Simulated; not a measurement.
# Gate voltage at the highest density: alpha-In2Te3 ferroelectric layer

A layer charged from two gates alike needs a voltage that grows with the carrier density; the slope is e over the total capacitance.

How it was computed: unnamed code, plane waves with PAW datasets (the program's set soft_2), PBE-D3(BJ); isolated slab, charged sheets 5 Å from the outer atoms behind model barriers, atoms held, Fermi-Dirac smearing of 0.02585 eV. The voltage is that of the gates (their mean) against the layer's Fermi level, from the uncharged case, which has a gap of 0.73 eV.

```
  run  added electrons (10¹³ per cm²)  gate voltage (V)
run 1                            1.00              0.70
run 2                            3.00              1.41
run 3                            6.00              2.44
run 4                           10.00                 ?
```

Q: Estimate the withheld value from the rows shown.

A least-squares line through the 3 rows shown has slope 0.3476 and intercept 0.3580; no row lies more than 0.01 V off it. The capacitance is 1.602/0.3476 = 4.61 µF/cm², against 3.54 µF/cm² for plates 5 Å apart in vacuum on both sides; it is the larger, as where the added charge has its centre outside the outer atoms (not examined here). The intercept is mostly the shift of the Fermi level from inside the gap to the band edge. At 10.00 it gives 0.3476 × 10.00 + 0.3580 = 3.83 V, beyond the rows fitted. Rounding and scatter of the rows alone allow about ±0.025 V there.

The run itself gives 3.80 V: a miss of −0.03 V, or 0.8 % of the value. The capacitance rises a little towards the highest density.

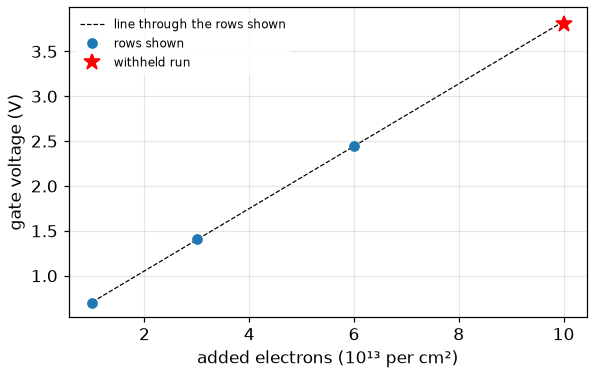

The fit and the withheld run.

Caveats: The gates are model sheets, not atoms, and low densities sample few k-points. Spin-orbit coupling is left out, which changes the bands of elements this heavy.

Measured cost of this study's runs, whether or not they are used above (PBE-D3(BJ), In2Te3, 5 atoms, cutoff 420 eV), all on 4 threads of AMD EPYC 9R14 (Zen 4), shared host:

| run | charge | k-mesh | wall time |
| --- | --- | --- | --- |
| cell relaxation | 0 | 12×12×1 | 75 s |
| SCF, bands and DOS | 0 | 36×36×1 | 1.7 min |
| SCF and bands | -0.016226 | 36×36×1 | 1.8 min |
| SCF and bands | -0.04868 | 36×36×1 | 1.7 min |
| SCF and bands | -0.09736 | 36×36×1 | 1.7 min |
| SCF and bands | -0.162266 | 36×36×1 | 96 s |
| SCF and bands | +0.016226 | 36×36×1 | 1.9 min |
| SCF and bands | +0.04868 | 36×36×1 | 1.9 min |
| SCF, bands and DOS | +0.09736 | 36×36×1 | 1.9 min |
| SCF, bands and DOS | +0.162266 | 36×36×1 | 1.9 min |

[Logs are printed without paths, hosts, clocks, repeated set-up lines and the standing remarks that a program may print on its own settings, such as how far it seeks lower states.]
